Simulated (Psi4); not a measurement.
BSiH4OF: single-point calculation

BSiH4OF, computed with B3LYP/def2-SVP, RKS, dispersion D3(BJ) (Psi4 1.11).

The geometry comes from this level: PBE0-D4/def2-TZVP.

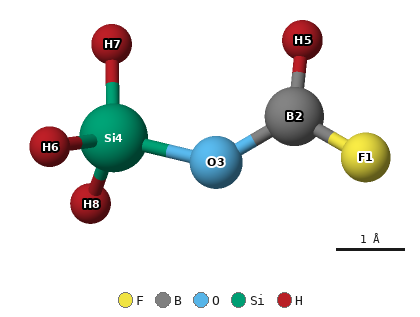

*The structure (ball-and-stick view, seen at a tilt; atoms are numbered from 1 in the order of the input).*

Bond lengths as drawn: B–F 1.32 Å, B–H 1.20 Å, B–O 1.34 Å, H–Si 1.48 Å and O–Si 1.66 Å.

**Input (bfh4osi.in)**
```
memory 1600 mb

molecule {
  0 1
  F     -1.599400    -1.699200     1.426100
  B     -0.685400    -0.787600     1.133000
  O     -0.487500    -0.477100    -0.157600
  Si     0.521000     0.572800    -0.945400
  H     -0.075300    -0.278500     2.029800
  H     -0.317100     1.531000    -1.702400
  H      1.370700     1.295700     0.034600
  H      1.365000    -0.214300    -1.873700
  symmetry c1
}

set basis def2-SVP
set reference rks

E, wfn = energy("b3lyp-d3bj2b", return_wfn=True)
print_variables()
```

Run on 1 thread of Intel Xeon (Granite Rapids), 64 GiB of memory available, shared host.

Launch command:
```bash
psi4 -i bfh4osi.in -o bfh4osi.out -n 1
```

**The program's output**
```
Psi4 1.11 release

   => Loading Basis Set <=

    Name: DEF2-SVP
    Role: ORBITAL
    Keyword: BASIS

   => B3LYP-D3(BJ): Empirical Dispersion <=

        s6 =       1.000000
        s8 =       1.988900
        a1 =       0.398100
        a2 =       4.421100

         ---------------------------------------------------------
                                   SCF
                              RKS Reference
                        1 Threads,   1525 MiB Core
         ---------------------------------------------------------

  ==> Geometry <==

    Molecular point group: c1
    Full point group: C1

    Geometry (in Angstrom), charge = 0, multiplicity = 1:

       Center              X                  Y                   Z               Mass
    ------------   -----------------  -----------------  -----------------  -----------------
         F           -1.230326598822    -1.311986643985     1.309789874489    18.998403162730
         B           -0.316326598822    -0.400386643985     1.016689874489    11.009305360000
         O           -0.118426598822    -0.089886643985    -0.273910125511    15.994914619570
         SI           0.890073401178     0.960013356015    -1.061710125511    27.976926534650
         H            0.293773401178     0.108713356015     1.913489874489     1.007825032230
         H            0.051973401178     1.918213356015    -1.818710125511     1.007825032230
         H            1.739773401178     1.682913356015    -0.081710125511     1.007825032230
         H            1.734073401178     0.172913356015    -1.990010125511     1.007825032230

  Running in c1 symmetry.

  Rotational constants: A =      1.30937  B =      0.08295  C =      0.08021 [cm^-1]
  Rotational constants: A =  39253.99420  B =   2486.66646  C =   2404.74546 [MHz]
  Nuclear repulsion =  151.784365770348927

  Charge       = 0
  Multiplicity = 1
  Electrons    = 40
  Nalpha       = 20
  Nbeta        = 20

  ==> Algorithm <==

  SCF Algorithm Type is DF.
  DIIS enabled.
  MOM disabled.
  Fractional occupation disabled.
  Guess Type is SAD.
  Energy threshold   = 1.00e-06
  Density threshold  = 1.00e-06
  Integral threshold = 1.00e-12

  ==> Primary Basis <==

  Basis Set: DEF2-SVP
    Blend: DEF2-SVP
    Number of shells: 38
    Number of basis functions: 80
    Number of Cartesian functions: 84
    Spherical Harmonics?: true
    Max angular momentum: 2

  ==> DFT Potential <==

   => LibXC <=

    Version 7.1.2

   => Composite Functional: B3LYP-D3BJ2B <=

    B3LYP-d3bj2b Hyb-GGA Exchange-Correlation Functional

    Deriv               =              1
    GGA                 =           TRUE
    Meta                =          FALSE

    Exchange Hybrid     =           TRUE
    MP2 Hybrid          =          FALSE

   => Exchange Functionals <=

    0.0800   Slater exchange
    0.7200         Becke 88

   => Exact (HF) Exchange <=

    0.2000               HF

   => Correlation Functionals <=

    0.1900   Vosko, Wilk & Nusair (VWN5_RPA)
    0.8100   Lee, Yang & Parr

   => LibXC Density Thresholds  <==

    XC_HYB_GGA_XC_B3LYP:  1.00E-15

   => Molecular Quadrature <=

    Radial Scheme          =       TREUTLER
    Pruning Scheme         =           NONE
    Nuclear Scheme         =       TREUTLER

    Blocking Scheme        =         OCTREE
    BS radius alpha        =              1
    Pruning alpha          =              1
    Radial Points          =             75
    Spherical Points       =            302
    Total Points           =         173076
    Total Blocks           =           1346
    Max Points             =            256
    Max Functions          =             78
    Weights Tolerance      =       1.00E-15

   => Loading Basis Set <=

    Name: (DEF2-SVP AUX)
    Role: JKFIT
    Keyword: DF_BASIS_SCF

  ==> Integral Setup <==

  DFHelper Memory: AOs need 0.022 GiB; user supplied 0.798 GiB.
  SCF_SUBTYPE=INCORE selected. In-core MEM_DF algorithm will be used.
  Using in-core AOs.

  ==> MemDFJK: Density-Fitted J/K Matrices <==

    J tasked:                   Yes
    K tasked:                   Yes
    wK tasked:                   No
    Memory [MiB]:               817
    Algorithm:                 Core
    Schwarz Cutoff:           1E-12
    Mask sparsity (%):       4.6250
    Fitting Condition:        1E-10

   => Auxiliary Basis Set <=

  Basis Set: (DEF2-SVP AUX)
    Blend: DEF2-UNIVERSAL-JKFIT
    Number of shells: 137
    Number of basis functions: 429
    Number of Cartesian functions: 510
    Spherical Harmonics?: true
    Max angular momentum: 4

  Cached 100.0% of DFT collocation blocks in 0.319 [GiB].

  Minimum eigenvalue in the overlap matrix is 9.9115089759E-03.
  Reciprocal condition number of the overlap matrix is 2.1342486803E-03.
    Using symmetric orthogonalization.

  ==> Pre-Iterations <==

  SCF Guess: Superposition of Atomic Densities via on-the-fly atomic UHF (no occupation information).

   -------------------------
    Irrep   Nso     Nmo
   -------------------------
     A         80      80
   -------------------------
    Total      80      80
   -------------------------

  ==> Iterations <==

                           Total Energy        Delta E     RMS |[F,P]|

   @DF-RKS iter SAD:  -491.08704714211888   -4.91087e+02   0.00000e+00
   @DF-RKS iter   1:  -491.56630580026945   -4.79259e-01   8.37908e-03 DIIS/ADIIS
   @DF-RKS iter   2:  -491.25294375100992    3.13362e-01   1.39631e-02 DIIS/ADIIS
   @DF-RKS iter   3:  -491.73326915177989   -4.80325e-01   1.44636e-03 DIIS/ADIIS
   @DF-RKS iter   4:  -491.73733039811873   -4.06125e-03   7.60806e-04 DIIS/ADIIS
   @DF-RKS iter   5:  -491.73846031510664   -1.12992e-03   1.47839e-04 DIIS/ADIIS
   @DF-RKS iter   6:  -491.73851671996488   -5.64049e-05   1.71585e-05 DIIS
   @DF-RKS iter   7:  -491.73851776398675   -1.04402e-06   2.64580e-06 DIIS
   @DF-RKS iter   8:  -491.73851778870534   -2.47186e-08   6.27734e-07 DIIS
  Energy and wave function converged.

  ==> Post-Iterations <==

   Electrons on quadrature grid:
      Ntotal   =   40.0000074854 ; deviation = 7.485e-06

    Orbital Energies [Eh]
    ---------------------

    Doubly Occupied:

       1A    -66.155298     2A    -24.687264     3A    -19.158535
       4A     -6.839232     5A     -5.321709     6A     -3.685555
       7A     -3.682446     8A     -3.682333     9A     -1.188504
      10A     -1.020901    11A     -0.611156    12A     -0.535909
      13A     -0.489413    14A     -0.483003    15A     -0.463296
      16A     -0.410240    17A     -0.402310    18A     -0.365454
      19A     -0.340237    20A     -0.334772

    Virtual:

      21A      0.007921    22A      0.013727    23A      0.064606
      24A      0.065905    25A      0.083169    26A      0.119614
      27A      0.161959    28A      0.194799    29A      0.254595
      30A      0.268849    31A      0.271328    32A      0.311473
      33A      0.322820    34A      0.400693    35A      0.414816
      36A      0.451469    37A      0.491561    38A      0.516308
      39A      0.538331    40A      0.560063    41A      0.608522
      42A      0.658715    43A      0.868660    44A      0.883732
      45A      0.899955    46A      0.949179    47A      1.051765
      48A      1.073390    49A      1.136845    50A      1.178184
      51A      1.189797    52A      1.238087    53A      1.288239
      54A      1.355935    55A      1.357705    56A      1.426110
      57A      1.501148    58A      1.513687    59A      1.547741
      60A      1.586671    61A      1.649319    62A      1.711605
      63A      1.714051    64A      1.757909    65A      1.766546
      66A      1.973679    67A      2.045071    68A      2.168240
      69A      2.169243    70A      2.504240    71A      2.664453
      72A      2.787190    73A      2.857277    74A      3.038034
      75A      3.112160    76A      3.142737    77A      3.334805
      78A      3.339734    79A      3.629163    80A      3.811827

    Final Occupation by Irrep:
              A
    DOCC [    20 ]
    NA   [    20 ]
    NB   [    20 ]

  @DF-RKS Final Energy:  -491.73851778870534

   => Energetics <=

    Nuclear Repulsion Energy =            151.7843657703489271
    One-Electron Energy =                -980.9616341444493628
    Two-Electron Energy =                 374.2811067989493381
    DFT Exchange-Correlation Energy =     -36.8343652582343424
    Empirical Dispersion Energy =          -0.0079909553199080
    VV10 Nonlocal Energy =                  0.0000000000000000
    Total Energy =                       -491.7385177887053374

Computation Completed

Properties will be evaluated at   0.000000,   0.000000,   0.000000 [a0]

Properties computed using the SCF density matrix

 Multipole Moments:

 ------------------------------------------------------------------------------------
     Multipole            Electronic (a.u.)      Nuclear  (a.u.)        Total (a.u.)
 ------------------------------------------------------------------------------------

 L = 1.  Multiply by 2.5417464519 to convert [e a0] to [Debye]
 Dipole X            :         -4.5669031            5.0618885            0.4949854
 Dipole Y            :         -4.7809893            5.2799595            0.4989702
 Dipole Z            :          3.8661836           -4.0829518           -0.2167682
 Magnitude           :                                                    0.7355068

 ------------------------------------------------------------------------------------

	total time  =          5 seconds =       0.08 minutes

  Variable Map:
  ----------------------------------------------------------------------------
  "B3LYP-D3(BJ) DISPERSION CORRECTION ENERGY" =>      -0.007990955320
  "CURRENT ENERGY"                            =>    -491.738517788705
  "CURRENT REFERENCE ENERGY"                  =>    -491.738517788705
  "DD SOLVATION ENERGY"                       =>       0.000000000000
  "DFT FUNCTIONAL TOTAL ENERGY"               =>    -491.730526833385
  "DFT TOTAL ENERGY"                          =>    -491.738517788705
  "DFT VV10 ENERGY"                           =>       0.000000000000
  "DFT XC ENERGY"                             =>     -36.834365258234
  "DISPERSION CORRECTION ENERGY"              =>      -0.007990955320
  "GRID ELECTRONS ALPHA"                      =>      20.000003742715
  "GRID ELECTRONS BETA"                       =>      20.000003742715
  "GRID ELECTRONS TOTAL"                      =>      40.000007485429
  "NUCLEAR REPULSION ENERGY"                  =>     151.784365770349
  "ONE-ELECTRON ENERGY"                       =>    -980.961634144449
  "PCM POLARIZATION ENERGY"                   =>       0.000000000000
  "PE ENERGY"                                 =>       0.000000000000
  "SCF ITERATION ENERGY"                      =>    -491.738517788705
  "SCF ITERATIONS"                            =>       8.000000000000
  "SCF TOTAL ENERGY"                          =>    -491.738517788705
  "TWO-ELECTRON ENERGY"                       =>     374.281106798949
  "XC GRID RADIAL POINTS"                     =>      75.000000000000
  "XC GRID SPHERICAL POINTS"                  =>     302.000000000000
  "XC GRID TOTAL POINTS"                      =>  173076.000000000000

  Array Variable Map:
  ----------------------------------------------------------------------------
  "CURRENT DIPOLE"                            =>       0.494985440527 ... -0.216768160799 1 by 3
  "SCF DIPOLE"                                =>       0.494985440527 ... -0.216768160799 1 by 3
  "SCF TOTAL ENERGIES"                        =>    -491.087047142119 ... -491.738517788705 1 by 9

    Psi4 run time: 0:00:04.75
```

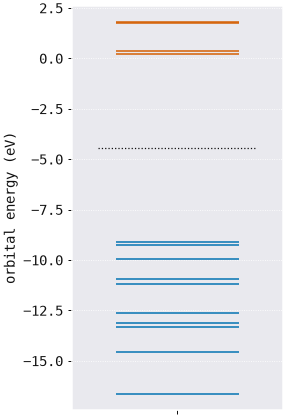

*Orbital energies near the frontier; the dotted line parts filled from empty levels, and levels within 0.02 eV of each other stand side by side.*

Highest filled −9.11 eV, lowest empty 0.22 eV, 9.33 eV apart.

**Key numbers**

```tsv
quantity	value
outcome	converged
total energy	−491.738518 hartree
dispersion energy	−0.007991 hartree
basis functions	80
HOMO	−9.11 eV
LUMO	0.22 eV
dipole moment	1.87 D
wall time	6 s
peak memory	0.57 GiB
```
